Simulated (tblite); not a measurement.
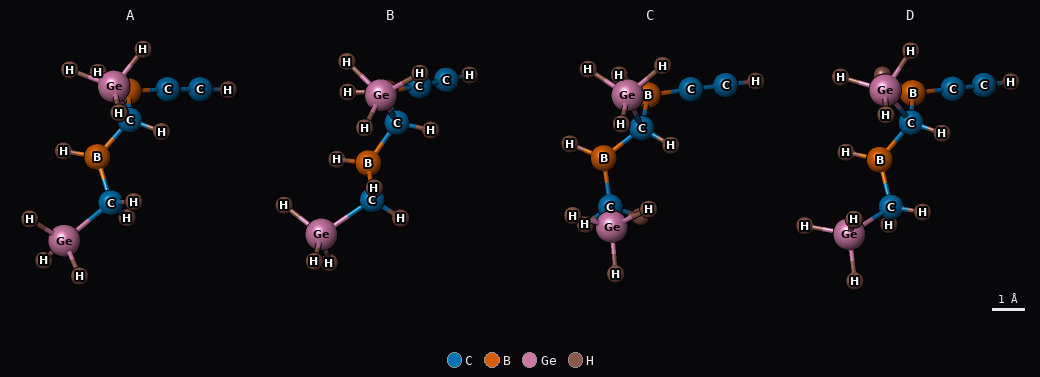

4 geometries from one relaxation of C4H12B2Ge2, in shuffled order. A ball-and-stick model, seen from a free direction.

The calculation used tblite 0.8.0, GFN2-xTB geometry optimisation, gas phase. 

Question: Put them in the order of the run, from the start to the converged end.

Answer: B, A, D, C. They are steps 0, 99, 151, 253, at +0.960 eV, +0.164 eV, +0.081 eV relative to the last. The largest move after the best rigid fit is that of an H atom, 3.80 Å. By element the largest moves are H 3.80 Å, C 1.51 Å, Ge 1.26 Å, B 0.85 Å. Near-neighbour distances that change, for instance: B–C 1.607 → 1.562 Å, Ge–H 1.544 → 1.505 Å, B–H 1.210 → 1.174 Å, C–Ge 1.965 → 1.990 Å. Among the angles between lasting bonds that change: C–B–H 113.3° → 121.0°, B–C–H 106.9° → 113.7°, C–Ge–H 106.6° → 113.2°. Among other motions, groups turn about B–C by about 90°, B–C by about 50°, C–Ge by about 35°. The energy falls by 0.960 eV in 253 geometry steps. The run took 3.9 s on 1 thread of Arm Neoverse N1, on a shared host.
